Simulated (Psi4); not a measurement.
# H2O3 (trioxidane) at M06-L/cc-pVTZ

Aim: the energy change on altering one bond length of H2O3 (trioxidane) at M06-L/cc-pVTZ, from 2 runs. 

Program for the calculation: Psi4 1.11.

## 1. The structure to begin with

The species is H2O3 (5 atoms), meant as a singlet with charge 0. SMILES: `OOO`. The coordinates come from a PBE0-D4/def2-TZVP relaxation. This is one conformer, not always the lowest.

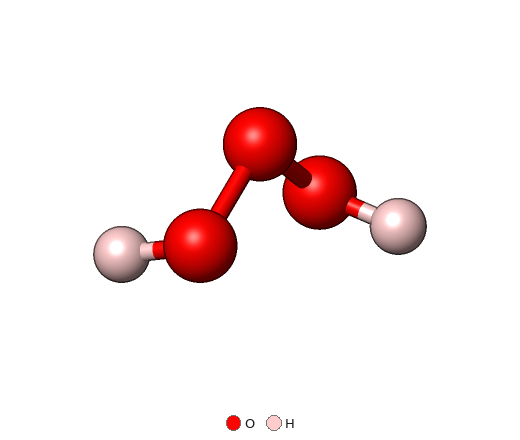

Viewed from a chosen angle; oxygen red, hydrogen pink.

## 2. Energy and forces at M06-L/cc-pVTZ

Input file job.py:

```python
import psi4

psi4.set_memory(2200000000)
psi4.set_num_threads(1)
psi4.core.set_output_file('h2o3.out', False)

molecule = psi4.geometry("""
0 1
O     -0.181130     1.089000    -0.266140
O      0.631550    -0.044720    -0.410060
O      0.061330    -1.080520     0.343910
H     -0.888310     0.920970    -0.906370
H      0.376540    -0.884730     1.238650
symmetry c1
""")

psi4.set_options({
    'basis': 'cc-pVTZ',
    'puream': True,
    'e_convergence': 1e-09,
    'd_convergence': 1e-08,
    'scf_type': 'pk',
    'dft_radial_points': 99,
    'dft_spherical_points': 590,
})

e, wfn = psi4.gradient('m06-l', return_wfn=True)
psi4.oeprop(wfn, 'WIBERG_LOWDIN_INDICES', 'MAYER_INDICES', 'DIPOLE')
print('gradient / Eh bohr^-1')
print(e.np.round(6))
print(f'energy = {wfn.energy():.10f} Eh')
```

The run is started by

```sh
$ python job.py
```

h2o3.out:

```text
gradient() will perform analytic gradient computation.

   => Loading Basis Set <=

    Name: CC-PVTZ
    Role: ORBITAL
    Keyword: BASIS

         ---------------------------------------------------------
                                   SCF
                              RKS Reference
                        1 Threads,   2098 MiB Core
         ---------------------------------------------------------

  ==> Geometry <==

    Molecular point group: c1
    Full point group: C1

    Geometry (in Angstrom), charge = 0, multiplicity = 1:

       Center              X                  Y                   Z               Mass
    ------------   -----------------  -----------------  -----------------  -----------------
         O           -0.334521250309     1.099862556953    -0.166539383155    15.994914619570
         O            0.478158749691    -0.033857443047    -0.310459383155    15.994914619570
         O           -0.092061250309    -1.069657443047     0.443510616845    15.994914619570
         H           -1.041701250309     0.931832556953    -0.806769383155     1.007825032230
         H            0.223148749691    -0.873867443047     1.338250616845     1.007825032230

  Running in c1 symmetry.

  Rotational constants: A =      1.79044  B =      0.36761  C =      0.32424 [cm^-1]
  Rotational constants: A =  53675.99190  B =  11020.80171  C =   9720.49382 [MHz]
  Nuclear repulsion =   80.017886790618746

  Charge       = 0
  Multiplicity = 1
  Electrons    = 26
  Nalpha       = 13
  Nbeta        = 13

  ==> Algorithm <==

  SCF Algorithm Type is PK.
  DIIS enabled.
  MOM disabled.
  Fractional occupation disabled.
  Guess Type is SAD.
  Energy threshold   = 1.00e-09
  Density threshold  = 1.00e-08
  Integral threshold = 1.00e-12

  ==> Primary Basis <==

  Basis Set: CC-PVTZ
    Blend: CC-PVTZ
    Number of shells: 42
    Number of basis functions: 118
    Number of Cartesian functions: 135
    Spherical Harmonics?: true
    Max angular momentum: 3

  ==> DFT Potential <==

   => LibXC <=

    Version 7.1.2

   => Composite Functional: M06-L <=

    M06-L Meta-GGA XC Functional

    Deriv               =              1
    GGA                 =           TRUE
    Meta                =           TRUE

    Exchange Hybrid     =          FALSE
    MP2 Hybrid          =          FALSE

   => Exchange Functionals <=

    1.0000   XC_MGGA_X_M06_L

   => Correlation Functionals <=

    1.0000   XC_MGGA_C_M06_L

   => LibXC Density Thresholds  <==

    XC_MGGA_C_M06_L:  1.00E-12
    XC_MGGA_X_M06_L:  1.00E-15

   => Molecular Quadrature <=

    Radial Scheme          =       TREUTLER
    Pruning Scheme         =           NONE
    Nuclear Scheme         =       TREUTLER

    Blocking Scheme        =         OCTREE
    BS radius alpha        =              1
    Pruning alpha          =              1
    Radial Points          =             99
    Spherical Points       =            590
    Total Points           =         281755
    Total Blocks           =           2086
    Max Points             =            256
    Max Functions          =            118
    Weights Tolerance      =       1.00E-15

  ==> Integral Setup <==

  Using in-core PK algorithm.
   Calculation information:
      Number of atoms:                   5
      Number of AO shells:              42
      Number of primitives:             94
      Number of atomic orbitals:       135
      Number of basis functions:       118

      Integral cutoff                 1.00e-12
      Number of threads:                 1

  Performing in-core PK
  Using 49301462 doubles for integral storage.
  We computed 406459 shell quartets total.
  Whereas there are 408156 unique shell quartets.

  ==> DiskJK: Disk-Based J/K Matrices <==

    J tasked:                  Yes
    K tasked:                   No
    wK tasked:                  No
    Memory [MiB]:             1479
    Schwarz Cutoff:          1E-12

  Cached 4.6% of DFT collocation blocks in 0.098 [GiB].

  Minimum eigenvalue in the overlap matrix is 2.4072627805E-03.
  Reciprocal condition number of the overlap matrix is 4.8014033673E-04.
    Using symmetric orthogonalization.

  ==> Pre-Iterations <==

  SCF Guess: Superposition of Atomic Densities via on-the-fly atomic UHF (no occupation information).

   -------------------------
    Irrep   Nso     Nmo
   -------------------------
     A        118     118
   -------------------------
    Total     118     118
   -------------------------

  ==> Iterations <==

                        Total Energy        Delta E     RMS |[F,P]|

   @RKS iter SAD:  -226.22427150394725   -2.26224e+02   0.00000e+00
   @RKS iter   1:  -226.60534174535942   -3.81070e-01   5.33739e-03 ADIIS/DIIS
   @RKS iter   2:  -226.38872289471959    2.16619e-01   8.48281e-03 ADIIS/DIIS
   @RKS iter   3:  -226.71839363725061   -3.29671e-01   2.00867e-03 ADIIS/DIIS
   @RKS iter   4:  -226.73674756388564   -1.83539e-02   4.54158e-04 ADIIS/DIIS
   @RKS iter   5:  -226.73785095108596   -1.10339e-03   8.14609e-05 DIIS
   @RKS iter   6:  -226.73788064184342   -2.96908e-05   1.54058e-05 DIIS
   @RKS iter   7:  -226.73788176322287   -1.12138e-06   2.30862e-06 DIIS
   @RKS iter   8:  -226.73788178961763   -2.63948e-08   4.76896e-07 DIIS
   @RKS iter   9:  -226.73788179051178   -8.94147e-10   2.19508e-07 DIIS
   @RKS iter  10:  -226.73788179063038   -1.18604e-10   1.58619e-07 DIIS
   @RKS iter  11:  -226.73788179075981   -1.29432e-10   6.29805e-09 DIIS
  Energy and wave function converged.

  ==> Post-Iterations <==

   Electrons on quadrature grid:
      Ntotal   =   26.0000001097 ; deviation = 1.097e-07

    Orbital Energies [Eh]
    ---------------------

    Doubly Occupied:

       1A    -19.091113     2A    -19.038774     3A    -19.038772
       4A     -1.165236     5A     -1.007819     6A     -0.809643
       7A     -0.556239     8A     -0.460685     9A     -0.451534
      10A     -0.409692    11A     -0.291182    12A     -0.280545
      13A     -0.250260

    Virtual:

      14A     -0.011235    15A      0.027920    16A      0.038988
      17A      0.080020    18A      0.346647    19A      0.368490
      20A      0.479262    21A      0.489395    22A      0.511883
      23A      0.546396    24A      0.556752    25A      0.604834
      26A      0.617101    27A      0.634180    28A      0.666452
      29A      0.723512    30A      0.725904    31A      0.797125
      32A      0.843657    33A      0.923189    34A      1.121056
      35A      1.186664    36A      1.190350    37A      1.337074
      38A      1.393541    39A      1.435261    40A      1.479666
      41A      1.748027    42A      1.761160    43A      1.793726
      44A      1.812479    45A      1.856562    46A      1.951346
      47A      1.960849    48A      2.099107    49A      2.159770
      50A      2.191658    51A      2.298473    52A      2.317496
      53A      2.561593    54A      2.592629    55A      3.280425
      56A      3.289947    57A      3.316517    58A      3.342257
      59A      3.421067    60A      3.481533    61A      3.502206
      62A      3.573324    63A      3.619621    64A      3.687161
      65A      3.743405    66A      3.783690    67A      3.787570
      68A      3.831572    69A      3.880724    70A      4.056113
      71A      4.057141    72A      4.175025    73A      4.204330
      74A      4.348491    75A      4.433563    76A      4.454540
      77A      4.597248    78A      4.711036    79A      4.813443
      80A      4.867591    81A      4.973961    82A      4.977566
      83A      5.106168    84A      5.202531    85A      5.206767
      86A      5.250711    87A      5.492770    88A      5.709914
      89A      5.752550    90A      5.987227    91A      6.020498
      92A      6.237291    93A      6.306585    94A      6.330765
      95A      6.340969    96A      6.393387    97A      6.402654
      98A      6.463238    99A      6.486755   100A      6.515590
     101A      6.668308   102A      6.680515   103A      6.715578
     104A      6.770865   105A      6.798205   106A      6.853517
     107A      6.959857   108A      7.043478   109A      7.083625
     110A      7.231955   111A      7.282682   112A      7.303421
     113A      7.632698   114A      7.672023   115A      7.837001
     116A      9.402126   117A     11.138064   118A     11.201954

    Final Occupation by Irrep:
              A
    DOCC [    13 ]
    NA   [    13 ]
    NB   [    13 ]

  @RKS Final Energy:  -226.73788179075981

   => Energetics <=

    Nuclear Repulsion Energy =             80.0178867906187463
    One-Electron Energy =                -470.7357847606921837
    Two-Electron Energy =                 190.3456485236449112
    DFT Exchange-Correlation Energy =     -26.3656323443313276
    Empirical Dispersion Energy =           0.0000000000000000
    VV10 Nonlocal Energy =                  0.0000000000000000
    Total Energy =                       -226.7378817907598147

Computation Completed

Properties will be evaluated at   0.000000,   0.000000,   0.000000 [a0]

Properties computed using the SCF density matrix

 Multipole Moments:

 ------------------------------------------------------------------------------------
     Multipole            Electronic (a.u.)      Nuclear  (a.u.)        Total (a.u.)
 ------------------------------------------------------------------------------------

 L = 1.  Multiply by 2.5417464519 to convert [e a0] to [Debye]
 Dipole X            :          0.4435600           -0.7671202           -0.3235601
 Dipole Y            :         -0.0314045            0.0543230            0.0229184
 Dipole Z            :         -0.2880050            0.4980865            0.2100815
 Magnitude           :                                                    0.3864591

 ------------------------------------------------------------------------------------

	total time  =         24 seconds =       0.40 minutes

         ------------------------------------------------------------
                                   SCF GRAD
         ------------------------------------------------------------

  ==> Geometry <==

    Molecular point group: c1
    Full point group: C1

    Geometry (in Angstrom), charge = 0, multiplicity = 1:

       Center              X                  Y                   Z               Mass
    ------------   -----------------  -----------------  -----------------  -----------------
         O           -0.334521250309     1.099862556953    -0.166539383155    15.994914619570
         O            0.478158749691    -0.033857443047    -0.310459383155    15.994914619570
         O           -0.092061250309    -1.069657443047     0.443510616845    15.994914619570
         H           -1.041701250309     0.931832556953    -0.806769383155     1.007825032230
         H            0.223148749691    -0.873867443047     1.338250616845     1.007825032230

  Nuclear repulsion =   80.017886790618746

  ==> Basis Set <==

  Basis Set: CC-PVTZ
    Blend: CC-PVTZ
    Number of shells: 42
    Number of basis functions: 118
    Number of Cartesian functions: 135
    Spherical Harmonics?: true
    Max angular momentum: 3

  ==> DirectJKGrad: Integral-Direct SCF Gradients <==

    Gradient:                    1
    J tasked:                  Yes
    K tasked:                   No
    wK tasked:                  No
    Integrals threads:           1
    Schwarz Cutoff:          1E-12

  ==> DFT Potential <==

   => LibXC <=

    Version 7.1.2

   => Composite Functional: M06-L <=

    M06-L Meta-GGA XC Functional

    Deriv               =              1
    GGA                 =           TRUE
    Meta                =           TRUE

    Exchange Hybrid     =          FALSE
    MP2 Hybrid          =          FALSE

   => Exchange Functionals <=

    1.0000   XC_MGGA_X_M06_L

   => Correlation Functionals <=

    1.0000   XC_MGGA_C_M06_L

   => LibXC Density Thresholds  <==

    XC_MGGA_C_M06_L:  1.00E-12
    XC_MGGA_X_M06_L:  1.00E-15

   => Molecular Quadrature <=

    Radial Scheme          =       TREUTLER
    Pruning Scheme         =           NONE
    Nuclear Scheme         =       TREUTLER

    Blocking Scheme        =         OCTREE
    BS radius alpha        =              1
    Pruning alpha          =              1
    Radial Points          =             99
    Spherical Points       =            590
    Total Points           =         281755
    Total Blocks           =           2086
    Max Points             =            256
    Max Functions          =            118
    Weights Tolerance      =       1.00E-15

  -Total Gradient:
     Atom            X                  Y                   Z
    ------   -----------------  -----------------  -----------------
       1        0.007396174171    -0.012116921130    -0.001089601266
       2       -0.012403598999     0.000880351266     0.008052880347
       3        0.005163453919     0.011223347865    -0.007074961375
       4        0.000066627519     0.000128351976     0.000267799997
       5       -0.000226632018    -0.000114848501    -0.000153536631

	total time  =          7 seconds =       0.12 minutes

Properties will be evaluated at   0.000000,   0.000000,   0.000000 [a0]
OEProp: No title given, name of density matrix used for the following properties is 'SCF density'

 Multipole Moments:

 ------------------------------------------------------------------------------------
     Multipole            Electronic (a.u.)      Nuclear  (a.u.)        Total (a.u.)
 ------------------------------------------------------------------------------------

 L = 1.  Multiply by 2.5417464519 to convert [e a0] to [Debye]
 Dipole X            :          0.4435600           -0.7671202           -0.3235601
 Dipole Y            :         -0.0314045            0.0543230            0.0229184
 Dipole Z            :         -0.2880050            0.4980865            0.2100815
 Magnitude           :                                                    0.3864591

 ------------------------------------------------------------------------------------

  Mayer Bond Indices:

  Irrep: 1 Size: 5 x 5

                 1                   2                   3                   4                   5

    1     0.00000000000000     0.90615857559930     0.06281281010131     0.97342103466930     0.01662572031317
    2     0.90615857559930     0.00000000000000     0.90615583768353     0.02671815040390     0.02671776354036
    3     0.06281281010131     0.90615583768353     0.00000000000000     0.01662582285780     0.97341691621583
    4     0.97342103466930     0.02671815040390     0.01662582285780     0.00000000000000     0.00073282754277
    5     0.01662572031317     0.02671776354036     0.97341691621583     0.00073282754277     0.00000000000000

  Atomic Valences:

 #  #
 Irrep: 1
      1:    1.959018140683089
      2:    1.865750327227093
      3:    1.959011386858466
      4:    1.017497835473766
      5:    1.017493227612131

  Wiberg Bond Indices using Orthogonal Lowdin Orbitals:

  Irrep: 1 Size: 5 x 5

                 1                   2                   3                   4                   5

    1     0.00000000000000     1.38973468600360     0.13970265849989     1.52191849659799     0.02681950490706
    2     1.38973468600360     0.00000000000000     1.38972386016178     0.16502633020360     0.16502165461846
    3     0.13970265849989     1.38972386016178     0.00000000000000     0.02682000940353     1.52190443213890
    4     1.52191849659799     0.16502633020360     0.02682000940353     0.00000000000000     0.00450996197765
    5     0.02681950490706     0.16502165461846     1.52190443213890     0.00450996197765     0.00000000000000

  Atomic Valences:

 #  #
 Irrep: 1
      1:    3.078175346008544
      2:    3.109506530987443
      3:    3.078150960204105
      4:    1.718274798182774
      5:    1.718255553642064
```

Standard output:

```text
gradient / Eh bohr^-1
[[ 7.3960e-03 -1.2117e-02 -1.0900e-03]
 [-1.2404e-02  8.8000e-04  8.0530e-03]
 [ 5.1630e-03  1.1223e-02 -7.0750e-03]
 [ 6.7000e-05  1.2800e-04  2.6800e-04]
 [-2.2700e-04 -1.1500e-04 -1.5400e-04]]
energy = -226.7378817908 Eh
```

It took 32 s on 1 thread of AMD EPYC 9B45 (Zen 5), shared host; peak memory 0.71 GiB.

(Part 1 of 2 ends here.)
